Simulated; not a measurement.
## 3-layer 2H-MoS2 (2H stacking) in a perpendicular field

What dipole does a perpendicular field induce in the 3-layer 2H-MoS2 (2H stacking), and does the gap follow? A positive field points along +c.

Program: an electronic-structure code. Level of theory: plane-wave DFT, LDA, built-in PAW, in the first sound run; inputs show where later runs differ. Results are calculated unless marked as measured.

## (1) Starting point

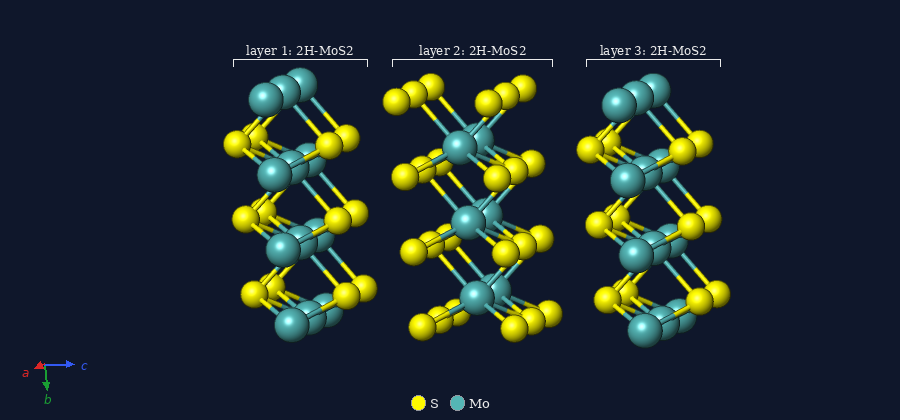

The starting structure, seen from the side, with the c axis across the page (sulfur yellow, molybdenum teal). 2×3×1 cells are drawn. Bonds to atoms that aren't drawn are left out. Some periodic images of atoms are drawn too.

The cell holds 9 atoms: 6 S and 3 Mo. Its edges and angles: a = 3.180 Å, b = 3.180 Å, c = 33.788 Å, α = 90.0°, β = 90.0°, γ = 120.0°. Regions: layer 1: 2H-MoS2, 3 atoms (2 S and 1 Mo); layer 2: 2H-MoS2, 3 atoms (2 S and 1 Mo); layer 3: 2H-MoS2, 3 atoms (2 S and 1 Mo). Vacuum lies along c.

## (2) Relaxing the slab

The starting cell is a guess, so the in-plane lattice and the atoms are relaxed first, with the slab cut off from its images along the normal. The program lengthens the vector along the normal by itself, so c and the volume that it reports differ from the typed ones.

input.yaml reads:

```yaml
crystal:
  lattice:
    - [3.18, 0.0, 0.0]
    - [-1.59, 2.753960784, 0.0]
    - [0.0, 0.0, 33.787793214]
  atoms:
    - { symbol: S, position: [0.3333333333, 0.6666666667, 0.2663683876] }
    - { symbol: Mo, position: [0.0, 0.0, 0.3146491042] }
    - { symbol: S, position: [0.3333333333, 0.6666666667, 0.3629298208] }
    - { symbol: S, position: [0.0, 0.0, 0.4517192834] }
    - { symbol: Mo, position: [0.3333333333, 0.6666666667, 0.5] }
    - { symbol: S, position: [0.0, 0.0, 0.5482807166] }
    - { symbol: S, position: [0.3333333333, 0.6666666667, 0.6370701792] }
    - { symbol: Mo, position: [0.0, 0.0, 0.6853508958] }
    - { symbol: S, position: [0.3333333333, 0.6666666667, 0.7336316124] }
  periodic: [true, true, false]
kpoints:
  mp_grid: { grid: [12, 12, 1] }
hamiltonian:
  xc: lda
scf:
  occupations: { method: fermi_dirac, width: 0.05 }
  convergence: { dr2_threshold: 1.0e-09 }
relax:
  f_tol: 0.004
  max_steps: 90
  cell: {}
output:
  write_potential: true
  write_density: true
  volumetric_format: npy
```

Launch:

```console
$ dft run input.yaml --threads 4 --pin off --max-ram 6144MiB --backend cpu --events-out ev --progress --plain --runs-dir out
```

Numbers of over 12 decimals in the logs are rounded to 6 here.

The program printed:

```text
Warning: crystal.periodic: the lattice vector that does not repeat stood 0.000° off the slab's normal, 33.788 Å along it as the deck builds it. The run solves the slab on a vector along the normal, 55.376 Å long, with every atom where it was (on the deck's vector they left 18.00 Å outside them, and the widest stretch free of ions among them is 3.00 Å). A fractional position that the run reports is one of the run's ce [...]
Warning: relax.cell: scf.convergence.dr2_threshold = 1e-9 eV is looser than the 1.35336253963e-10 eV advised for a relaxation that steers and ends on the stress (1e-10 eV for each atom of the cell: 9, times the square of relax.cell.stress_2d_tol = 0.05 N/m over 25.8 Å (the atoms' height at the walk's start and 5 Å past either face), 1.939e-2 GPa, over a crystal's default 0.05). What an SCF threshold leaves in a stress goes as its square root, and in the free energy as the threshold itself, and one threshold admits the most on a small cell: [figures from the program's tests cut] Set scf.convergence.dr2_threshold to 1.35336253963e-10 eV or tighter. [rest of the remark cut]
crystal.periodic: the lattice vector that does not repeat stood 0.000° off the slab's normal, 33.788 Å along it as the deck builds it. The run solves the slab on a vector along the normal, 55.376 Å long, with every atom where it was (on the deck's vector they left 18.00 Å outside them, and the widest stretch free of ions among them is 3.00 Å). A fractional position that the run reports is one of the run's cell, which [...]
Engine: dft, aarch64-unknown-linux-gnu
Pseudopotentials: kind: paw
Pseudopotential: S, paw, valence charge 6, recommended cutoff 420 eV (normal), S.paw
Pseudopotential: Mo, paw, valence charge 14, recommended cutoff 420 eV (normal), Mo.paw
Functional definition: SPW92
  exchange = slater_x
  correlation = pw_c
Crystal: 9 atoms, lattice volume = 484.957 Å³
Basis set: ecut = 420 eV, 9521 PW (Γ)
Bands: 48, of which v1, the nominal top of the filled ones, is band 39 counted from 1 (38 counted from 0)
Symmetry: 12 space group operations
Space group: P-6m2 (ITA 187), of the structure as read, at distance tolerance 7.9e-5 Å
k-points: 19 of 144 (time reversal used)
Non-local potential: S, projectors of the file, l = 0: 2, l = 1: 2, l = 2: 2
Non-local potential: Mo, projectors of the file, l = 0: 3, l = 1: 2, l = 2: 2, l = 3: 1
PAW form: soft (Blöchl's): semilocal exchange-correlation on the pseudo side does not see the compensation charge
PAW frozen core: S, regenerated for the run's functional, and the local potential with it (the file was generated under x = pbe(κ = 0.804, μ = 0.219515), c = pbe(β = 0.066725))
PAW frozen core: Mo, regenerated for the run's functional, and the local potential with it (the file was generated under x = pbe(κ = 0.804, μ = 0.219515), c = pbe(β = 0.066725))
PAW one-centre angular grid: S, 110 points (default); XC on 64 Gauss nodes
PAW one-centre angular grid: Mo, 590 points (default); XC on 64 Gauss nodes
Initial density: superposition of atomic densities (neutral atoms: chi_scale 0, normalization atom), corrected by the library's trained network
Initial wavefunctions: pseudopotential atomic-orbital guess
Functional: x = slater, c = lda
SCF iter   1: F=—  HF=-19753.940982 eV  |F-HF|=—  |Δ(HF+E_count)|=         —  Δρ=4.42e-3  dr2=1.50e-1  ethr=1.77e-3  ⟨swp⟩=14.9  Hψ=6334  notcnv=0
preconditioner: auto → Resta (q_TF=auto, 2.012 Å⁻¹)  ε∞=3.8  [insulator: Δε(μ)=0.992 eV  Ē_g=7.397 eV  σ=0.050 eV  W_gap=1.00  n_scr=34 (ndim 8)  ℏωp=12.4 eV  f_vac=0.651  D(μ)=0.00/eV (n_scr^D=0)  ε∞_Penn≈3.8  vacuum switching on, ρ_ref=4.0e-3 e/Å³]
SCF iter   2: F=—  HF=-19753.946288 eV  |F-HF|=—  |Δ(HF+E_count)|=   5.31e-3  Δρ=2.86e-3  dr2=1.20e-1  ethr=1.92e-4  ⟨swp⟩=4.0  Hψ=1915  notcnv=0  defer=24
SCF iter   3: F=—  HF=-19753.937403 eV  |F-HF|=—  |Δ(HF+E_count)|=   8.89e-3  Δρ=1.81e-3  dr2=7.76e-3  ethr=1.53e-4  ⟨swp⟩=2.8  Hψ=1549  notcnv=0  defer=24
SCF iter   4: F=—  HF=-19753.939026 eV  |F-HF|=—  |Δ(HF+E_count)|=   1.62e-3  Δρ=4.87e-4  dr2=2.38e-3  ethr=9.95e-6  ⟨swp⟩=3.2  Hψ=1813  notcnv=0  defer=24
SCF iter   5: F=—  HF=-19753.938780 eV  |F-HF|=—  |Δ(HF+E_count)|=   2.46e-4  Δρ=1.41e-4  dr2=1.94e-4  ethr=3.06e-6  ⟨swp⟩=3.2  Hψ=1527  notcnv=0  defer=24
SCF iter   6: F=—  HF=-19753.938782 eV  |F-HF|=—  |Δ(HF+E_count)|=   1.87e-6  Δρ=6.96e-5  dr2=9.01e-5  ethr=2.48e-7  ⟨swp⟩=3.3  Hψ=2074  notcnv=0  defer=24
SCF iter   7: F=—  HF=-19753.938779 eV  |F-HF|=—  |Δ(HF+E_count)|=   3.24e-6  Δρ=3.31e-5  dr2=2.20e-5  ethr=1.16e-7  ⟨swp⟩=2.4  Hψ=1293  notcnv=0  defer=24
SCF iter   8: F=—  HF=-19753.938777 eV  |F-HF|=—  |Δ(HF+E_count)|=   2.25e-6  Δρ=1.81e-5  dr2=4.36e-6  ethr=2.81e-8  ⟨swp⟩=3.0  Hψ=1556  notcnv=0  defer=24
SCF iter   9: F=—  HF=-19753.938424 eV  |F-HF|=—  |Δ(HF+E_count)|=   3.53e-4  Δρ=4.44e-6  dr2=1.30e-7  ethr=5.59e-9  ⟨swp⟩=2.9  Hψ=1579  notcnv=0  defer=24
SCF iter  10: F=—  HF=-19753.938424 eV  |F-HF|=—  |Δ(HF+E_count)|=   1.36e-8  Δρ=1.20e-6  dr2=1.36e-8  ethr=1.66e-10  ⟨swp⟩=3.4  Hψ=2013  notcnv=0  defer=24
SCF iter  11: F=—  HF=-19753.938424 eV  |F-HF|=—  |Δ(HF+E_count)|=   1.19e-9  Δρ=4.98e-7  dr2=3.99e-9  ethr=1.74e-11  ⟨swp⟩=3.0  Hψ=1794  notcnv=0  defer=24
SCF iter  12: F=-19753.938424 eV  HF=-19753.938424 eV  |F-HF|=6.33e-10  |Δ(HF+E_count)|=  6.55e-11  Δρ=1.37e-7  dr2=6.08e-10  ethr=1.28e-12  ⟨swp⟩=9.8  Hψ=7960  notcnv=0
SCF 1 converged in 12 iterations: F = -19753.938424 eV  dr2 = 6.08e-10
  greatest PAW one-centre occupation: 0.999 electrons in one spin orbital (limit 2), on the Mo atom at site 4 (counted from 0), in its partial waves of l = 0
relax step   1: F+E_penalty+E_count = -19753.93842406 eV  Δ(F+E_penalty+E_count) = +0.000e0 eV  max|allowed force component| = 1.717e0 eV/Å  Δτ_max = 0.0000 Å  P = -18.966 N/m  Ω = 484.957 Å³  fix = [c, alpha, beta]  reactions: c -0.000 N/m  (12 SCF iters, accepted)
Crystal: 9 atoms, lattice volume = 467.698 Å³
Basis set: ecut = 420 eV, 9089 PW (Γ)
Initial density: handed on by an earlier stage of this run
Initial wavefunctions: those handed on with the density
iter 1 solved again at ethr=5.12e-4 eV; its pass at ethr=3.10e-3 eV (dr2=3.99e-1 eV) is discarded
SCF iter   1: F=—  HF=-19754.519222 eV  |F-HF|=—  |Δ(HF+E_count)|=         —  Δρ=7.60e-3  dr2=4.08e-1  ethr=5.12e-4  ⟨swp⟩=2.7  Hψ=6825  notcnv=0
preconditioner: auto → Resta (q_TF=auto, 2.024 Å⁻¹)  ε∞=3.5  [insulator: Δε(μ)=0.967 eV  Ē_g=8.009 eV  σ=0.050 eV  W_gap=1.00  n_scr=34 (ndim 8)  ℏωp=12.6 eV  f_vac=0.658  D(μ)=0.00/eV (n_scr^D=0)  ε∞_Penn≈3.5  vacuum switching on, ρ_ref=4.7e-3 e/Å³]
[...]
SCF iter  10: F=—  HF=-19754.548242 eV  |F-HF|=—  |Δ(HF+E_count)|=   3.60e-4  Δρ=2.10e-6  dr2=5.16e-8  ethr=4.83e-10  ⟨swp⟩=3.8  Hψ=2278  notcnv=0  defer=19
SCF iter  11: F=—  HF=-19754.548242 eV  |F-HF|=—  |Δ(HF+E_count)|=   3.42e-9  Δρ=6.09e-7  dr2=5.56e-9  ethr=6.61e-11  ⟨swp⟩=3.3  Hψ=1906  notcnv=0  defer=19
SCF iter  12: F=—  HF=-19754.548242 eV  |F-HF|=—  |Δ(HF+E_count)|=   1.09e-9  Δρ=2.40e-7  dr2=1.09e-9  ethr=1.28e-12  ⟨swp⟩=12.9  Hψ=8058  notcnv=0
SCF iter  13: F=-19754.548242 eV  HF=-19754.548242 eV  |F-HF|=1.16e-10  |Δ(HF+E_count)|=  2.29e-10  Δρ=9.53e-8  dr2=1.45e-10  ethr=1.28e-12  ⟨swp⟩=10.4  Hψ=6167  notcnv=0
SCF 3 converged in 13 iterations: F = -19754.548242 eV  dr2 = 1.45e-10
relax step   3: F+E_penalty+E_count = -19754.54824221 eV  Δ(F+E_penalty+E_count) = -1.176e-1 eV  max|allowed force component| = 1.875e-1 eV/Å  Δτ_max = 0.1927 Å  P = +1.094 N/m  Ω = 463.441 Å³  energy of the carried Pulay correction = +5.753e-4 eV  fix = [c, alpha, beta]  reactions: c +0.000 N/m  (13 SCF iters, accepted)
[...]
relax step   4: F+E_penalty+E_count = -19754.55753878 eV  Δ(F+E_penalty+E_count) = -9.297e-3 eV  max|allowed force component| = 2.089e-2 eV/Å  Δτ_max = 0.0262 Å  P = -0.541 N/m  Ω = 467.956 Å³  energy of the carried Pulay correction = +4.524e-4 eV  fix = [c, alpha, beta]  reactions: c -0.000 N/m  (11 SCF iters, accepted)
[...]
relax step   5: F+E_penalty+E_count = -19754.55777757 eV  Δ(F+E_penalty+E_count) = -2.388e-4 eV  max|allowed force component| = 2.191e-2 eV/Å  Δτ_max = 0.0103 Å  P = +0.233 N/m  Ω = 467.073 Å³  energy of the carried Pulay correction = +4.764e-4 eV  fix = [c, alpha, beta]  reactions: c +0.000 N/m  (10 SCF iters, accepted)
[...]
relax step   6: F+E_penalty+E_count = -19754.55784594 eV  Δ(F+E_penalty+E_count) = -6.837e-5 eV  max|allowed force component| = 5.830e-4 eV/Å  Δτ_max = 0.0022 Å  P = +0.009 N/m  Ω = 467.254 Å³  energy of the carried Pulay correction = +4.714e-4 eV  fix = [c, alpha, beta]  reactions: c +0.000 N/m  (8 SCF iters, accepted)
Initial wavefunctions: pseudopotential atomic-orbital guess (no wavefunctions were taken with the density)
iter 1 solved again at ethr=1.17e-7 eV; its pass at ethr=3.10e-3 eV (dr2=9.16e-5 eV) is discarded
SCF iter   1: F=—  HF=-19754.557777 eV  |F-HF|=—  |Δ(HF+E_count)|=         —  Δρ=1.46e-5  dr2=1.03e-7  ethr=1.17e-7  ⟨swp⟩=6.9  Hψ=11427  notcnv=0
SCF iter   2: F=—  HF=-19754.557425 eV  |F-HF|=—  |Δ(HF+E_count)|=   3.52e-4  Δρ=7.62e-6  dr2=2.83e-8  ethr=1.32e-10  ⟨swp⟩=5.2  Hψ=3173  notcnv=0
SCF iter   3: F=—  HF=-19754.557425 eV  |F-HF|=—  |Δ(HF+E_count)|=   3.57e-8  Δρ=1.20e-6  dr2=1.26e-8  ethr=3.62e-11  ⟨swp⟩=3.3  Hψ=1975  notcnv=0
SCF iter   4: F=—  HF=-19754.557425 eV  |F-HF|=—  |Δ(HF+E_count)|=  7.57e-10  Δρ=4.62e-7  dr2=2.53e-9  ethr=1.62e-11  ⟨swp⟩=2.3  Hψ=1365  notcnv=0
SCF iter   5: F=-19754.557425 eV  HF=-19754.557425 eV  |F-HF|=0.00e0  |Δ(HF+E_count)|=  2.69e-10  Δρ=1.48e-7  dr2=1.32e-10  ethr=1.28e-12  ⟨swp⟩=15.3  Hψ=7951  notcnv=0
SCF 7 converged in 5 iterations: F = -19754.557425 eV  dr2 = 1.32e-10
  greatest PAW one-centre occupation: 0.999 electrons in one spin orbital (limit 2), on the Mo atom at site 1 (counted from 0), in its partial waves of l = 0
relax step   7: F+E_penalty+E_count = -19754.55742511 eV  Δ(F+E_penalty+E_count) = +4.208e-4 eV  max|allowed force component| = 6.190e-4 eV/Å  Δτ_max = 0.0000 Å  P = +0.005 N/m  Ω = 467.254 Å³  fix = [c, alpha, beta]  reactions: c +0.000 N/m  stress off target by 5.37e-3 N/m on what of the cell is left free  SCF on the basis re-selected at this cell (its energy is not comparable with the rows above)  (5 SCF iters)
basis re-selected at this cell: Δ(F+E_penalty+E_count) = +4.208e-4 eV, ΔP = -0.004 N/m vs the last step (what re-selecting the basis moved, of the pressure what is left beyond the Pulay correction that the steps carried, after the strain that the cell walked since its last selection, with what the two solves' SCF thresholds leave and, on support functions, any second-order correction that the steps lacked; it is no m [...]
WARN: The output density's exchange-correlation potential varies sharply where the density is thin. Do not read a vacuum level from v_tot or v_xc, or from such a field of the output density. On a cell that repeats whose density bears no net charge and no dipole along the vacuum's axis use v_es (v_loc + v_h of the components); under efield.dipole_correction with no amplitude use v_es + v_field, which holds any externa [...]
SCF converged after 5 iterations
Free energy (F): -19754.557425 eV
Harris-Foulkes:  -19754.557425 eV  (|F-HF|=0.00e0)
Internal energy: -19754.557422 eV  (E = F + TS)
E sigma→0 (E₀):  -19754.557424 eV
Entropy (-TS):   -0.000003 eV (-0.000 meV/atom)
Fermi energy:    -5.069045 eV
--- Per-component energies (eV) ---
  E_band       = -1746.342374
  E_kinetic    = 1979.158802
  E_local      = -527588.194942  (includes V_loc(G=0)·N_el)
  E_nonlocal   = 619.188610
  E_hartree    = 262468.997307
  E_xc         = -1130.580655
  E_vxc        = -1219.886138  (∫ρ·V_xc dr)
  E_paw        = -12680.670598  (= ΣΔE_a)
  E_vpaw       = -474.605473  (= ΣTr[D̂ρ^β])
  E_aug_tail   = 0.000067  (compensation charges beyond the density's cutoff)
  E_ewald      = 256575.206353
  E_core_change = 2.337634  (= ΣΔE_core)
  E_smearing   = -0.000003  (= −TS)
  E_closure    = 0.000000  (closes the sum)
  Σ components = -19754.557425   (vs F -19754.557425, Δ=0.00e0)
--- Forces (eV/Å), atoms counted from 1 ---
  atom   1  S      0.00000000    -0.00000000    -0.00034786
  atom   2  Mo    -0.00000000    -0.00000000     0.00001444
  atom   3  S      0.00000000    -0.00000000     0.00061900
  atom   4  S     -0.00000000     0.00000000    -0.00026800
  atom   5  Mo    -0.00000000     0.00000000    -0.00000000
  atom   6  S     -0.00000000     0.00000000     0.00026800
  atom   7  S      0.00000000    -0.00000000    -0.00061900
  atom   8  Mo    -0.00000000    -0.00000000    -0.00001444
  atom   9  S      0.00000000    -0.00000000     0.00034786
  max |Σ_I F_I| component: 1.30e-16 eV/Å
--- 2D stress c σ (N/m, compression-positive) ---
        0.005372       0.000000      -0.000000
        0.000000       0.005372      -0.000000
       -0.000000      -0.000000       0.000000
  P = ½ c Tr σ = 0.0054 N/m
--- Band table (eV; the first three rows and the last of 19) ---
  k-point 0: bands = [... 35 lower, -7.2119, -6.5560, -5.8571, -5.5034, -3.2547, -3.2547, -3.2349, -3.2349, ... 5 higher]
  k-point 1: bands = [... 35 lower, -6.9290, -6.5477, -5.9402, -5.6897, -3.3789, -3.3664, -3.3556, -3.2513, ... 5 higher]
  k-point 2: bands = [... 35 lower, -6.8869, -6.6422, -6.3317, -6.2593, -3.8856, -3.7367, -3.5509, -3.4912, ... 5 higher]
  k-point 18: bands = [... 35 lower, -8.2244, -6.2662, -6.1858, -6.1088, -4.3149, -4.3126, -4.3115, -3.6215, ... 5 higher]
  the weakly bound empty levels are not read free of the cell's end (no_gap_told)
--- Relaxed structure (6 steps of the walk, 6 accepted, 1 SCFs on fresh bases) ---
  F+E_penalty+E_count = -19754.55742511 eV   max|allowed force component| = 6.190e-4 eV/Å   (the final SCF, on the basis selected at the relaxed cell)
  cell:  # Å, volume = 467.2540 Å³
    - [3.121419, 0.0, 0]
    - [-1.560709, 2.703228, 0]
    - [0, 0, 55.375586]
  atoms:
    - { symbol: S, position: [0.333333, 0.666667, 0.168044] }
    - { symbol: Mo, position: [-9.53944684335535e-18, -3.723587510636584e-17, 0.196068] }
    - { symbol: S, position: [0.333333, 0.666667, 0.224147] }
    - { symbol: S, position: [-8.671176225305432e-18, -3.7235875106365745e-17, 0.277008] }
    - { symbol: Mo, position: [0.333333, 0.666667, 0.305078] }
    - { symbol: S, position: [-7.77657228742125e-18, -3.7235875106365745e-17, 0.333149] }
    - { symbol: S, position: [0.333333, 0.666667, 0.386010] }
    - { symbol: Mo, position: [-6.908301669370102e-18, -3.723587510636584e-17, 0.414089] }
    - { symbol: S, position: [0.333333, 0.666667, 0.442113] }
```

Elapsed: 5.4 min, on 4 threads of Arm Neoverse N1, shared host; peak memory 0.97 GiB; 12 min of CPU time.

Step by step:

```csv
step,energy less that of the first step (eV),largest force component (eV/Å),volume (Å³)
1,0.0000,1.7170,484.96
2,-0.4923,0.9386,467.70
3,-0.6098,0.1875,463.44
4,-0.6191,0.0209,467.96
5,-0.6194,0.0219,467.07
6,-0.6194,0.0006,467.25
7*,-0.6190,0.0006,467.25
```

Relaxation steps marked * repeat the geometry before them on a plane-wave basis chosen anew for their cell, so energy and pressure can jump there.

Forces are held to the 12 operations that the run works with; a distortion that breaks them can't arise in this run.

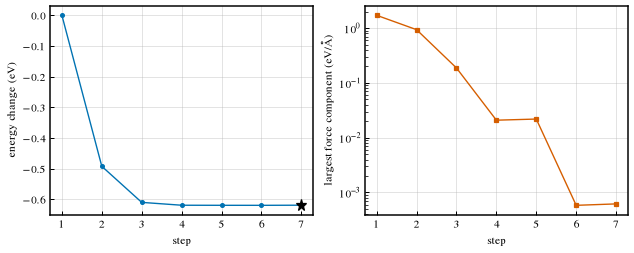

Energy and largest force along the relaxation. Stars mark steps on a basis chosen anew.

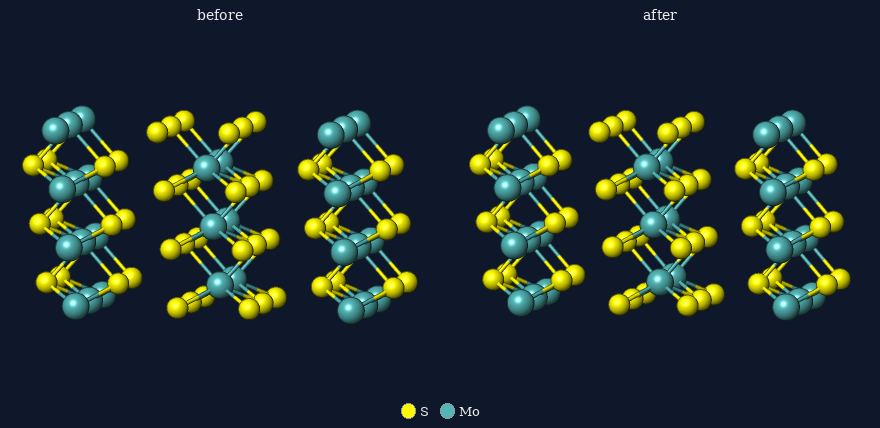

The structure before and after the relaxation, drawn at the same scale. Bonds to atoms that aren't drawn are left out.

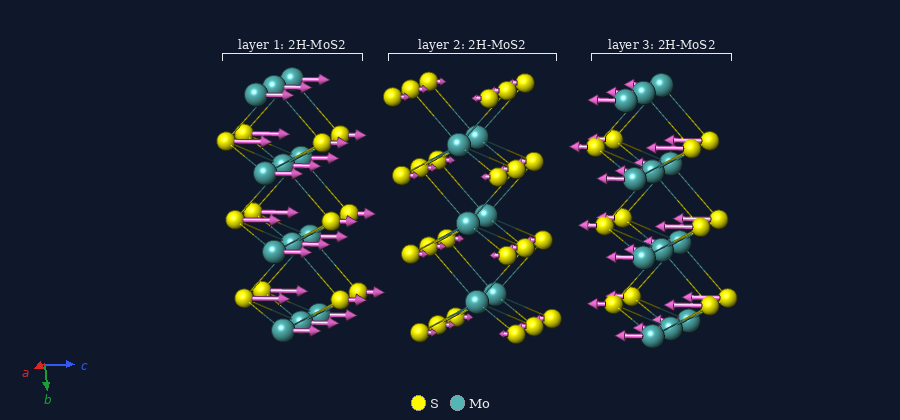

Displacements in the relaxation, exaggerated, measured against the changing cell; the longest in the cell stands for 0.31 Å. Bonds to atoms that aren't drawn are left out. 2×3×1 cells are drawn. Some periodic images of atoms are drawn too.

| cell as run | before | after | change |
| --- | --- | --- | --- |
| a (Å) | 3.180 | 3.121 | -1.8 % |
| b (Å) | 3.180 | 3.121 | -1.8 % |

The atoms that moved most (Å, along periodic axes as changes of fractional coordinates times the final cell, across vacuum about the mean position):

```
atom     dx     dy      dz  length
  S1  0.000  0.000   0.306   0.306
  S9  0.000  0.000  -0.306   0.306
 Mo2  0.000  0.000   0.226   0.226
 Mo8  0.000  0.000  -0.226   0.226
  S7  0.000  0.000  -0.150   0.150
  S3  0.000  0.000   0.150   0.150
  S6  0.000  0.000  -0.077   0.077
  S4  0.000  0.000   0.077   0.077
```

The lattice constant a goes from 3.180 to 3.121 Å.

(Continued in part 2 of 4.)

[Logs are printed without paths, hosts, clocks, repeated set-up lines and the standing remarks that a program may print on its own settings, such as how far it seeks lower states.]

[Hosts, paths, dates, database ids (printed as entryN), source tags and the programs' standing remarks are cut or masked in the printed files.]

[Maps of the electrostatic potential energy from the program leave out the sawtooth potential of an applied field or a dipole correction, so their vacuum need not be flat; planar profiles and work functions include it.]
